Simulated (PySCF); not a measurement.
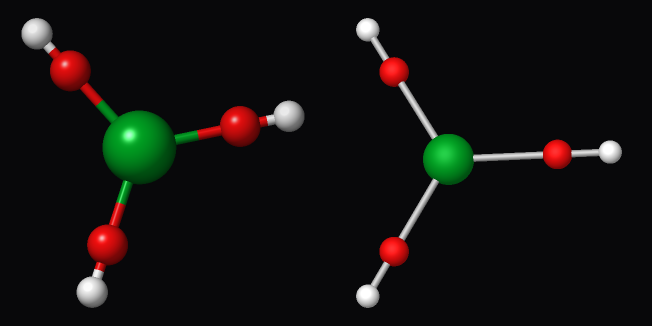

Both panels show the same species. Colours: lutetium green, oxygen red, hydrogen white.

The species is neutral and a spin singlet.

Identify the structure.

It has 7 atoms: 3 hydrogen, 1 lutetium and 3 oxygen (H3LuO3). The point group is D3h. All atoms lie on one plane. Coordination: 1 Lu trigonal planar; 3 O linear.

The parts below concern this one geometry. Atoms keep their numbers from picture to picture. The computed structure is the end point of a PBE0/def2-SVP with core potentials optimisation.

## Electronic properties

Level of theory: RKS-based PBE0, Lu def2-SVP with ECP28, O def2-SVP, H def2-SVP; scalar-relativistic core potentials; density fitting (PySCF 2.14.0).

Predict the main results.

- HOMO energy (Kohn–Sham orbital): −7.44 eV
- LUMO energy (Kohn–Sham orbital): −1.15 eV
- HOMO–LUMO gap: 6.29 eV
- mean static polarisability: 36.7 bohr³
- harmonic zero-point energy: 99.0 kJ/mol

## Charges

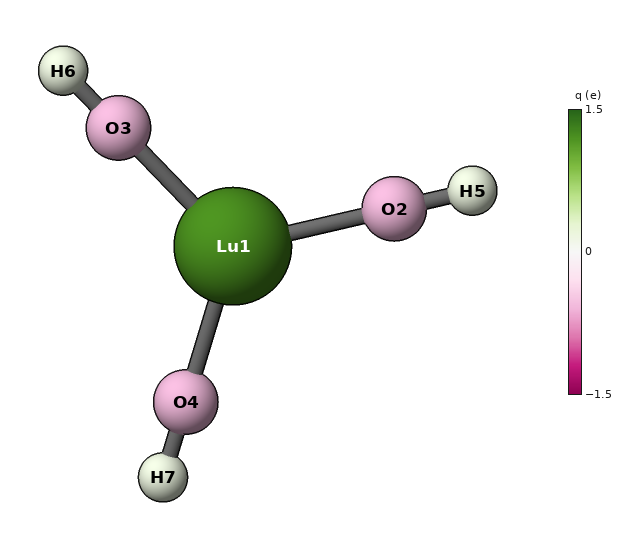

Atoms are coloured by their Mulliken charges. Method: RKS-based PBE0, Lu def2-SVP with ECP28, O def2-SVP, H def2-SVP; scalar-relativistic core potentials; density fitting (PySCF 2.14.0).

Give the Mulliken charges atom by atom.

| atom | value (e) |
| --- | --- |
| Lu1 | 1.20 |
| O2 | −0.57 |
| O3 | −0.57 |
| O4 | −0.57 |
| H5 | 0.17 |
| H6 | 0.17 |
| H7 | 0.17 |

## Bond orders

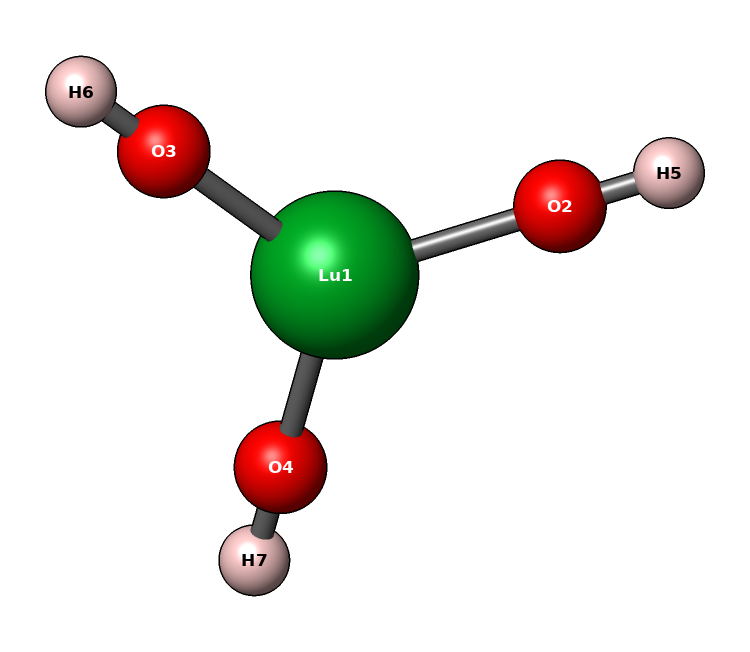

Every bond is drawn as one stick. Level of theory: PBE0/def2-SVP, core potentials on Lu (PySCF 2.14.0).

List the Mayer bond orders of Lu1–O2, O2–H5 (one bond of each equivalent set).

| bond | Mayer order | length (Å) |
| --- | --- | --- |
| Lu1–O2 | 1.03 | 1.972 |
| O2–H5 | 0.96 | 0.954 |

Mulliken values depend strongly on the basis set and can even reverse the polarity of a bond. Its softest mode lies under 30 cm⁻¹, so another, bent or twisted shape can't be ruled out. The search tried a few shapes and spins; others may lie lower.

Run time: the PySCF run behind this (7 atoms in its input) needed 71 s of wall time on 4 threads of Arm Neoverse V1. The host was shared, so the time is rough.
